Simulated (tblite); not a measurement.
**C4H11BO2Si: geometry relaxation (part 1 of 4)**

System: C4H11BO2Si.
Method: GFN2-xTB geometry optimisation, gas phase (tblite 0.8.0).

It belongs to a series of runs on one base structure; here: C replaced by Si.

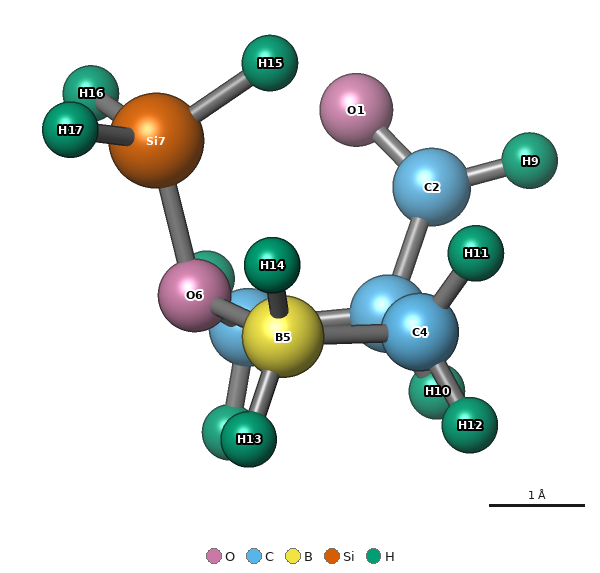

*The structure as given in the input (ball-and-stick view, seen at a tilt; atoms are numbered from 1 in the order of the input).*

## Key numbers

```csv
quantity,value
outcome,converged
total energy,−688.7557 eV
hardware,"1 CPU thread, shared host"
wall time,0.56 s
peak memory,0.18 GiB
```

## The input
```
{"job": {"kind": "relax", "xc": "GFN2-xTB", "basis": "xTB"}, "charge": 0, "multiplicity": 1}
O     -0.426700     2.321300     0.647400
C     -1.151500     1.665900    -0.109500
C     -1.304900     0.182500     0.048100
C     -0.864900    -0.559400    -1.202500
B      0.414100    -1.337700    -0.680800
O      0.734000    -0.779100     0.636300
Si     1.975400     0.376500     0.527600
C     -0.442100    -0.339500     1.161000
H     -1.665900     2.187500    -0.897600
H     -2.391500    -0.072700     0.254000
H     -0.611900     0.131900    -2.021200
H     -1.663100    -1.292500    -1.527700
H      0.237800    -2.497300    -0.488900
H      1.377300    -1.173400    -1.388600
H      1.763800     1.287100    -0.629800
H      2.079000     1.138400     1.790200
H      3.245200    -0.336700     0.297100
H     -0.981600    -1.256400     1.562100
H     -0.332200     0.363000     2.015300
```

The first line tells a small driver script what to run in tblite; the rest is the geometry in Å.

Launched with:
```bash
OMP_NUM_THREADS=1 python <driver script> task.json out
```

## What the program printed
```
step      E/eV     max force
  0    -687.93451    3.164
  1    -688.30664    2.737
  2    -688.41784    1.508
  3    -688.49058    0.551
  4    -688.54167    0.371
  5    -688.56323    0.400
  6    -688.59082    0.357
  7    -688.60648    0.308
  8    -688.61959    0.246
  9    -688.62938    0.250
 10    -688.63964    0.223
 11    -688.64792    0.211
 12    -688.65365    0.219
 13    -688.65912    0.188
 14    -688.66736    0.278
 15    -688.67836    0.305
 16    -688.68887    0.252
 17    -688.69620    0.193
 18    -688.70099    0.165
 19    -688.70554    0.212
 20    -688.71065    0.178
 21    -688.71485    0.145
 22    -688.71824    0.129
 23    -688.72169    0.151
 24    -688.72541    0.166
 25    -688.72876    0.137
 26    -688.73166    0.133
 27    -688.73461    0.138
 28    -688.73780    0.130
 29    -688.74039    0.103
 30    -688.74173    0.079
 31    -688.74247    0.081
 32    -688.74322    0.075
 33    -688.74428    0.084
 34    -688.74583    0.113
 35    -688.74672    0.071
 36    -688.74733    0.064
 37    -688.74796    0.068
 38    -688.74838    0.063
 39    -688.74868    0.058
 40    -688.74899    0.049
 41    -688.74942    0.048
 42    -688.74989    0.048
 43    -688.75025    0.047
 44    -688.75052    0.043
 45    -688.75083    0.040
 46    -688.75121    0.042
 47    -688.75159    0.041
 48    -688.75188    0.040
 49    -688.75213    0.036
 50    -688.75243    0.045
 51    -688.75279    0.043
 52    -688.75311    0.038
 53    -688.75332    0.034
 54    -688.75348    0.032
 55    -688.75367    0.036
 56    -688.75392    0.048
 57    -688.75417    0.039
 58    -688.75436    0.026
 59    -688.75450    0.027
 60    -688.75463    0.025
 61    -688.75477    0.027
 62    -688.75492    0.028
 63    -688.75504    0.027
 64    -688.75513    0.018
 65    -688.75519    0.017
 66    -688.75524    0.015
 67    -688.75529    0.018
 68    -688.75535    0.020
 69    -688.75542    0.019
 70    -688.75547    0.020
 71    -688.75551    0.014
 72    -688.75555    0.013
 73    -688.75559    0.013
 74    -688.75563    0.019
 75    -688.75566    0.015
 76    -688.75569    0.010
```

## Trajectory as extended XYZ (Å, eV, eV/Å), 42 of the 77 frames kept, from step=0 to step=76
```
19
Properties=species:S:1:pos:R:3:forces:R:3 step=0 energy=-687.93451
O    -0.4267    2.3213    0.6474   -0.9670  -0.9090  -1.2630
C    -1.1515    1.6659   -0.1095    1.5150   0.6670   2.1140
C    -1.3049    0.1825    0.0481   -1.9310   0.7110  -0.1220
C    -0.8649   -0.5594   -1.2025   -0.9490  -0.4680  -0.8950
B     0.4141   -1.3377   -0.6808    1.1110  -1.9790  -1.6990
O     0.7340   -0.7791    0.6363    2.1470   1.8380   0.9390
Si    1.9754    0.3765    0.5276    0.7690   0.7070  -0.3340
C    -0.4421   -0.3395    1.1610   -2.0110  -1.0650   2.1990
H    -1.6659    2.1875   -0.8976   -0.4850   0.0010  -0.6200
H    -2.3915   -0.0727    0.2540    0.9130   0.5930  -0.1420
H    -0.6119    0.1319   -2.0212   -0.4570  -0.2580   0.1650
H    -1.6631   -1.2925   -1.5277    0.7250   1.0850   0.0120
H     0.2378   -2.4973   -0.4889   -0.1930  -0.3480  -0.0610
H     1.3773   -1.1734   -1.3886    0.0050  -0.1390  -0.0610
H     1.7638    1.2871   -0.6298   -0.0110  -0.2770   0.4880
H     2.0790    1.1384    1.7902   -0.3210  -0.3920  -0.2270
H     3.2452   -0.3367    0.2971   -0.4720  -0.1550   0.1760
H    -0.9816   -1.2564    1.5621    0.5020   0.6220  -0.1230
H    -0.3322    0.3630    2.0153    0.1100  -0.2340  -0.5450
19
Properties=species:S:1:pos:R:3:forces:R:3 step=2 energy=-688.41784
O    -0.4215    2.3233    0.6447   -0.6650  -0.7630  -0.8510
C    -1.1455    1.6621   -0.0882    0.6580   1.0760   0.8270
C    -1.3466    0.1967    0.0480    0.6600  -0.3280   0.2120
C    -0.8839   -0.5690   -1.2186    0.5240   0.1820   0.4840
B     0.4421   -1.3894   -0.7273   -0.0540  -0.1150  -0.2310
O     0.7816   -0.7251    0.6638   -0.5170   0.5180   0.1990
Si    2.0006    0.4002    0.5188    0.4630   0.5980   0.0440
C    -0.4887   -0.3637    1.2073    0.4630   0.5390  -0.6670
H    -1.6771    2.1825   -0.9108   -0.0380  -0.3170   0.0350
H    -2.3732   -0.0544    0.2505   -0.6090   0.2460   0.0200
H    -0.6270    0.1249   -2.0179   -0.3230  -0.0330  -0.0720
H    -1.6471   -1.2635   -1.5307   -0.3110   0.1080  -0.3430
H     0.2321   -2.5120   -0.4899   -0.0690  -0.5620   0.0610
H     1.3808   -1.1787   -1.3939    0.3740  -0.2020  -0.4140
H     1.7634    1.2803   -0.6161   -0.0060   0.1060   0.0340
H     2.0689    1.1268    1.7840   -0.1770  -0.1220   0.0230
H     3.2316   -0.3426    0.3026   -0.0910  -0.2620   0.0950
H    -0.9701   -1.2473    1.5631   -0.1400  -0.7570   0.4120
H    -0.3304    0.3581    2.0033   -0.1420   0.0900   0.1330
19
Properties=species:S:1:pos:R:3:forces:R:3 step=4 energy=-688.54167
O    -0.4206    2.3181    0.6356    0.2150   0.2320   0.0970
C    -1.1435    1.6763   -0.0760   -0.1220  -0.3130  -0.1570
C    -1.3375    0.1915    0.0560   -0.1170   0.0340   0.0350
C    -0.8700   -0.5682   -1.2056    0.0080  -0.0750  -0.0630
B     0.4481   -1.4084   -0.7477    0.0480  -0.0060   0.0910
O     0.7786   -0.6879    0.6744    0.0930   0.0430  -0.3370
Si    2.0243    0.4284    0.5186   -0.0360   0.0170   0.0460
C    -0.4870   -0.3577    1.1998    0.0540  -0.0580   0.1890
H    -1.6821    2.1665   -0.9121   -0.0690  -0.1740   0.0470
H    -2.3894   -0.0359    0.2496   -0.0600   0.2550  -0.0360
H    -0.6456    0.1223   -2.0197   -0.1480   0.0420   0.0310
H    -1.6532   -1.2469   -1.5451   -0.0500   0.2030  -0.0850
H     0.2284   -2.5395   -0.4876    0.0590  -0.1260   0.0180
H     1.3982   -1.1906   -1.4137    0.1340  -0.2620  -0.2030
H     1.7632    1.2857   -0.6129    0.0210   0.2800  -0.1590
H     2.0583    1.1201    1.7862   -0.0820   0.1020   0.2780
H     3.2245   -0.3570    0.3086   -0.0010  -0.2400   0.0770
H    -0.9670   -1.2689    1.5780    0.2640   0.0030   0.0460
H    -0.3375    0.3612    2.0062   -0.2120   0.0430   0.0850
19
Properties=species:S:1:pos:R:3:forces:R:3 step=6 energy=-688.59082
O    -0.4126    2.3236    0.6282    0.0680   0.1020  -0.0220
C    -1.1423    1.6717   -0.0708    0.0370  -0.2220  -0.1310
C    -1.3396    0.1891    0.0641   -0.0940  -0.0340   0.0000
C    -0.8630   -0.5717   -1.2017   -0.2140   0.0050  -0.1220
B     0.4576   -1.4241   -0.7584    0.0480   0.0620   0.0810
O     0.7837   -0.6587    0.6611    0.0650  -0.1740  -0.2420
Si    2.0392    0.4507    0.5204   -0.1410  -0.0500   0.0010
C    -0.4840   -0.3583    1.2069    0.0020  -0.0960   0.0690
H    -1.6909    2.1438   -0.9102   -0.0560  -0.0850   0.0640
H    -2.4036   -0.0059    0.2465    0.0920   0.1070  -0.0180
H    -0.6675    0.1240   -2.0184    0.0570   0.1160   0.0610
H    -1.6606   -1.2221   -1.5603   -0.0480   0.0110   0.0360
H     0.2304   -2.5648   -0.4850    0.1240   0.2070  -0.0030
H     1.4168   -1.2178   -1.4397   -0.1480  -0.2680   0.0220
H     1.7654    1.3076   -0.6194    0.1180   0.1830  -0.0130
H     2.0452    1.1217    1.8059   -0.0280   0.0790   0.1480
H     3.2177   -0.3826    0.3186   -0.0930  -0.0740   0.0860
H    -0.9456   -1.2828    1.5910    0.3200   0.1450  -0.0630
H    -0.3562    0.3661    2.0139   -0.1100  -0.0140   0.0450
19
Properties=species:S:1:pos:R:3:forces:R:3 step=7 energy=-688.60648
O    -0.4098    2.3265    0.6236    0.0020  -0.0100  -0.0950
C    -1.1397    1.6665   -0.0709    0.0870  -0.0800  -0.0620
C    -1.3409    0.1869    0.0670   -0.0070  -0.0530  -0.0130
C    -0.8644   -0.5725   -1.2025   -0.1800   0.0400  -0.0680
B     0.4611   -1.4266   -0.7587   -0.0140   0.0700   0.0100
O     0.7854   -0.6539    0.6497    0.0280  -0.1160  -0.0870
Si    2.0405    0.4568    0.5215   -0.1080  -0.0030  -0.0010
C    -0.4810   -0.3595    1.2095    0.0090  -0.0290  -0.0510
H    -1.6950    2.1338   -0.9077   -0.0530  -0.0620   0.0430
H    -2.4075    0.0068    0.2451    0.0910   0.0360   0.0080
H    -0.6738    0.1274   -2.0167    0.1020   0.1220   0.0620
H    -1.6650   -1.2138   -1.5650   -0.0740  -0.0690   0.0430
H     0.2341   -2.5690   -0.4841    0.1090   0.2450   0.0080
H     1.4203   -1.2336   -1.4486   -0.1990  -0.2250   0.0700
H     1.7688    1.3200   -0.6228    0.1550   0.1000   0.0940
H     2.0402    1.1246    1.8167   -0.0240   0.0120   0.0130
H     3.2137   -0.3935    0.3240   -0.1520   0.0090   0.0920
H    -0.9311   -1.2852    1.5945    0.2570   0.0690  -0.0490
H    -0.3656    0.3678    2.0182   -0.0270  -0.0570  -0.0160
19
Properties=species:S:1:pos:R:3:forces:R:3 step=9 energy=-688.62938
O    -0.4057    2.3289    0.6121    0.0180  -0.1150  -0.1260
C    -1.1322    1.6560   -0.0752    0.0350   0.1040   0.0220
C    -1.3409    0.1816    0.0693    0.0840  -0.0120  -0.0360
C    -0.8738   -0.5715   -1.2064    0.0010   0.0280   0.0170
B     0.4614   -1.4228   -0.7568   -0.1430   0.0440  -0.1070
O     0.7876   -0.6551    0.6300    0.0020   0.1270   0.1500
Si    2.0349    0.4634    0.5237    0.0030   0.0810   0.0220
C    -0.4741   -0.3609    1.2078    0.0370   0.0370  -0.1410
H    -1.7031    2.1178   -0.9021   -0.0550  -0.0320  -0.0280
H    -2.4085    0.0235    0.2445    0.0230  -0.0580   0.0610
H    -0.6755    0.1388   -2.0109    0.0660   0.0610   0.0490
H    -1.6759   -1.2086   -1.5686   -0.0690  -0.0800   0.0080
H     0.2445   -2.5606   -0.4817   -0.0080   0.0960   0.0690
H     1.4138   -1.2655   -1.4564   -0.1200  -0.0700   0.0160
H     1.7826    1.3418   -0.6216    0.1640   0.0060   0.1890
H     2.0326    1.1288    1.8304   -0.0410  -0.0780  -0.1460
H     3.2001   -0.4062    0.3360   -0.1760   0.0770   0.0830
H    -0.8995   -1.2866    1.5964    0.0650  -0.1410   0.0060
H    -0.3782    0.3662    2.0219    0.1130  -0.0750  -0.1070
19
Properties=species:S:1:pos:R:3:forces:R:3 step=11 energy=-688.64792
O    -0.3965    2.3262    0.5963    0.1070  -0.0510  -0.0760
C    -1.1269    1.6500   -0.0807   -0.0700   0.0510  -0.0070
C    -1.3381    0.1773    0.0685    0.0020   0.0220  -0.0050
C    -0.8834   -0.5695   -1.2105    0.0700  -0.0140   0.0080
B     0.4521   -1.4175   -0.7633   -0.1040  -0.0020  -0.0370
O     0.7920   -0.6462    0.6230   -0.0140   0.1240   0.0400
Si    2.0299    0.4742    0.5274    0.0300   0.0380   0.0500
C    -0.4677   -0.3625    1.1999    0.0280  -0.0360   0.0050
H    -1.7146    2.1021   -0.8998   -0.0420   0.0250  -0.0560
H    -2.4059    0.0336    0.2487   -0.0150  -0.1090   0.0830
H    -0.6723    0.1529   -2.0021   -0.0150  -0.0240   0.0050
H    -1.6887   -1.2084   -1.5707    0.0190   0.0250  -0.0160
H     0.2520   -2.5465   -0.4739   -0.1440  -0.0840   0.1300
H     1.3993   -1.2975   -1.4625    0.0180   0.0910  -0.1010
H     1.8070    1.3620   -0.6070    0.1170   0.0710   0.0680
H     2.0229    1.1273    1.8324   -0.0400  -0.0070  -0.0300
H     3.1757   -0.4117    0.3527   -0.0320   0.0200   0.0430
H    -0.8664   -1.2963    1.5970   -0.0540  -0.1390  -0.0370
H    -0.3802    0.3597    2.0169    0.1380  -0.0010  -0.0660
19
Properties=species:S:1:pos:R:3:forces:R:3 step=13 energy=-688.65912
O    -0.3834    2.3214    0.5809    0.0840  -0.0050  -0.0910
C    -1.1279    1.6494   -0.0840   -0.0420  -0.0560  -0.0350
C    -1.3377    0.1757    0.0687   -0.0770  -0.0130   0.0530
C    -0.8861   -0.5689   -1.2123   -0.0170   0.0080   0.0050
B     0.4425   -1.4178   -0.7718    0.0700  -0.0650   0.0590
O     0.7950   -0.6309    0.6216   -0.0110  -0.0760  -0.1550
Si    2.0305    0.4851    0.5321   -0.0110  -0.0240   0.0170
C    -0.4640   -0.3666    1.1964   -0.0120  -0.0400   0.0620
H    -1.7248    2.0938   -0.9022   -0.0140   0.0600  -0.0030
H    -2.4049    0.0333    0.2566   -0.0070  -0.1190   0.0610
H    -0.6724    0.1596   -1.9967   -0.0240  -0.0350  -0.0370
H    -1.6948   -1.2050   -1.5736    0.0490   0.0600  -0.0210
H     0.2464   -2.5439   -0.4605   -0.1540  -0.0300   0.1030
H     1.3914   -1.3116   -1.4733   -0.0200   0.1110  -0.0720
H     1.8300    1.3796   -0.5931    0.0880   0.1350  -0.0360
H     2.0136    1.1259    1.8327   -0.0230   0.0920   0.1390
H     3.1585   -0.4147    0.3662    0.0930  -0.0400   0.0150
H    -0.8491   -1.3108    1.5948   -0.0470   0.0100  -0.0940
H    -0.3725    0.3557    2.0099    0.0730   0.0270   0.0310
19
Properties=species:S:1:pos:R:3:forces:R:3 step=15 energy=-688.67836
O    -0.3538    2.3097    0.5425   -0.0270  -0.0360  -0.1660
C    -1.1329    1.6451   -0.0923    0.0700  -0.1100  -0.0150
C    -1.3426    0.1712    0.0739   -0.0980  -0.0570   0.0750
C    -0.8909   -0.5665   -1.2135   -0.0940   0.0340   0.0320
B     0.4307   -1.4229   -0.7795    0.1880  -0.0740   0.1090
O     0.7973   -0.6135    0.6043    0.0290  -0.2080  -0.2210
Si    2.0301    0.5014    0.5425    0.0060   0.0050  -0.0380
C    -0.4568   -0.3756    1.1933   -0.0210   0.0420  -0.0120
H    -1.7435    2.0866   -0.9062    0.0260   0.0420   0.1080
H    -2.4049    0.0177    0.2775   -0.0250  -0.0960   0.0110
H    -0.6737    0.1675   -1.9913   -0.0130  -0.0250  -0.0470
H    -1.7010   -1.1951   -1.5807    0.0100   0.0390  -0.0370
H     0.2199   -2.5414   -0.4262   -0.0740   0.1020  -0.0260
H     1.3744   -1.3228   -1.4984   -0.1210   0.0290   0.0500
H     1.8799    1.4228   -0.5714    0.0570   0.0750  -0.0180
H     1.9954    1.1326    1.8457   -0.0160   0.0980   0.1720
H     3.1387   -0.4222    0.3907    0.1590  -0.0370  -0.0040
H    -0.8263   -1.3359    1.5811   -0.0170   0.2130  -0.0940
H    -0.3499    0.3506    2.0004   -0.0380  -0.0370   0.1200
19
Properties=species:S:1:pos:R:3:forces:R:3 step=17 energy=-688.69620
O    -0.3255    2.2955    0.4961    0.0080  -0.0730  -0.1360
C    -1.1357    1.6343   -0.1036    0.0380  -0.0590   0.0040
C    -1.3514    0.1643    0.0817   -0.0270  -0.0320   0.0060
C    -0.8992   -0.5626   -1.2131   -0.0330  -0.0050   0.0280
B     0.4248   -1.4258   -0.7763    0.0280   0.0270   0.0400
O     0.7995   -0.6120    0.5748    0.0710   0.0230  -0.0040
Si    2.0277    0.5139    0.5517    0.0930   0.0480  -0.0130
C    -0.4476   -0.3808    1.1873    0.0400   0.0920  -0.0850
H    -1.7592    2.0844   -0.9032   -0.0020  -0.0210   0.1170
H    -2.4063   -0.0078    0.2995   -0.0550  -0.0400  -0.0200
H    -0.6734    0.1733   -1.9885   -0.0270  -0.0290   0.0040
H    -1.7067   -1.1866   -1.5886   -0.0420   0.0150  -0.0540
H     0.1890   -2.5310   -0.3944    0.0000   0.0650  -0.1200
H     1.3497   -1.3288   -1.5181   -0.0760  -0.0600   0.0830
H     1.9322    1.4674   -0.5505    0.0170  -0.0580   0.0750
H     1.9781    1.1447    1.8657   -0.0310  -0.0290  -0.0060
H     3.1303   -0.4281    0.4135    0.1040   0.0510   0.0000
H    -0.8085   -1.3473    1.5610   -0.0340   0.1900  -0.0030
H    -0.3279    0.3423    1.9974   -0.0710  -0.1060   0.0840
19
Properties=species:S:1:pos:R:3:forces:R:3 step=19 energy=-688.70554
O    -0.3112    2.2859    0.4690    0.1110  -0.0850  -0.0630
C    -1.1355    1.6241   -0.1096   -0.0280   0.0330   0.0090
C    -1.3571    0.1594    0.0850    0.0170   0.0110  -0.0410
C    -0.9053   -0.5618   -1.2120    0.0190  -0.0360  -0.0190
B     0.4234   -1.4238   -0.7712   -0.1230   0.0750  -0.0280
O     0.8049   -0.6107    0.5611    0.0130   0.1720   0.1240
Si    2.0321    0.5207    0.5553    0.1030  -0.0040   0.0550
C    -0.4406   -0.3773    1.1801    0.0430   0.0360  -0.0020
H    -1.7665    2.0819   -0.8940   -0.0880  -0.0260   0.0240
H    -2.4103   -0.0206    0.3071   -0.0210  -0.0120  -0.0140
H    -0.6749    0.1742   -1.9867   -0.0290  -0.0150   0.0260
H    -1.7120   -1.1821   -1.5953   -0.0380   0.0030  -0.0330
H     0.1768   -2.5222   -0.3896    0.0020  -0.0420  -0.0790
H     1.3347   -1.3361   -1.5209    0.0440  -0.0510   0.0060
H     1.9550    1.4830   -0.5380    0.0030  -0.0520   0.0410
H     1.9690    1.1482    1.8745   -0.0260  -0.0750  -0.0700
H     3.1346   -0.4271    0.4229    0.0710   0.0910   0.0040
H    -0.8026   -1.3388    1.5523   -0.0460   0.0120   0.0380
H    -0.3243    0.3322    2.0023   -0.0260  -0.0350   0.0240
19
Properties=species:S:1:pos:R:3:forces:R:3 step=20 energy=-688.71065
O    -0.2978    2.2774    0.4486    0.1110  -0.1030  -0.0560
C    -1.1361    1.6181   -0.1133   -0.0130   0.0770   0.0150
C    -1.3609    0.1562    0.0865    0.0280   0.0290  -0.0340
C    -0.9093   -0.5621   -1.2118    0.0120  -0.0260  -0.0400
B     0.4197   -1.4221   -0.7703   -0.1300   0.0640  -0.0420
O     0.8096   -0.6027    0.5555   -0.0430   0.1370   0.1050
Si    2.0388    0.5270    0.5592    0.0630  -0.0410   0.0640
C    -0.4354   -0.3746    1.1756    0.0010   0.0010   0.0660
H    -1.7748    2.0781   -0.8875   -0.1260  -0.0050  -0.0130
H    -2.4135   -0.0279    0.3118    0.0190   0.0010  -0.0120
H    -0.6776    0.1749   -1.9846   -0.0160   0.0090   0.0180
H    -1.7170   -1.1778   -1.6012   -0.0290  -0.0110  -0.0100
H     0.1688   -2.5180   -0.3879    0.0070  -0.0610  -0.0460
H     1.3260   -1.3444   -1.5238    0.0840  -0.0310  -0.0210
H     1.9713    1.4933   -0.5278    0.0020  -0.0280   0.0000
H     1.9612    1.1482    1.8790   -0.0120  -0.0630  -0.0430
H     3.1377   -0.4250    0.4304    0.0830   0.0910   0.0040
H    -0.7979   -1.3339    1.5480   -0.0330  -0.0780   0.0380
H    -0.3229    0.3245    2.0060   -0.0080   0.0380   0.0080
19
Properties=species:S:1:pos:R:3:forces:R:3 step=22 energy=-688.71824
O    -0.2699    2.2586    0.4123    0.0540  -0.0660  -0.0770
C    -1.1381    1.6119   -0.1192    0.0210   0.0360  -0.0120
C    -1.3661    0.1527    0.0883    0.0120   0.0220   0.0140
C    -0.9160   -0.5631   -1.2130   -0.0340   0.0310  -0.0280
B     0.4097   -1.4188   -0.7725    0.0060  -0.0140  -0.0370
O     0.8145   -0.5838    0.5510   -0.0840  -0.0520  -0.0190
Si    2.0525    0.5358    0.5679   -0.0520  -0.0590   0.0060
C    -0.4294   -0.3709    1.1729   -0.0820  -0.0280   0.0950
H    -1.7949    2.0727   -0.8777   -0.1070   0.0360   0.0120
H    -2.4168   -0.0401    0.3193    0.0570   0.0270  -0.0150
H    -0.6827    0.1767   -1.9809    0.0070   0.0520  -0.0150
H    -1.7259   -1.1710   -1.6112   -0.0150  -0.0260   0.0290
H     0.1550   -2.5146   -0.3863    0.0270  -0.0080  -0.0110
H     1.3160   -1.3579   -1.5300    0.0530   0.0030   0.0050
H     1.9987    1.5090   -0.5112    0.0090  -0.0100  -0.0400
H     1.9480    1.1455    1.8853    0.0180  -0.0110   0.0580
H     3.1478   -0.4174    0.4429    0.1120   0.0570   0.0040
H    -0.7920   -1.3316    1.5425    0.0180  -0.1150   0.0210
H    -0.3202    0.3156    2.0122   -0.0190   0.1250   0.0100
```

Hardware: one thread of Arm Neoverse V1. The machine was shared with other jobs.
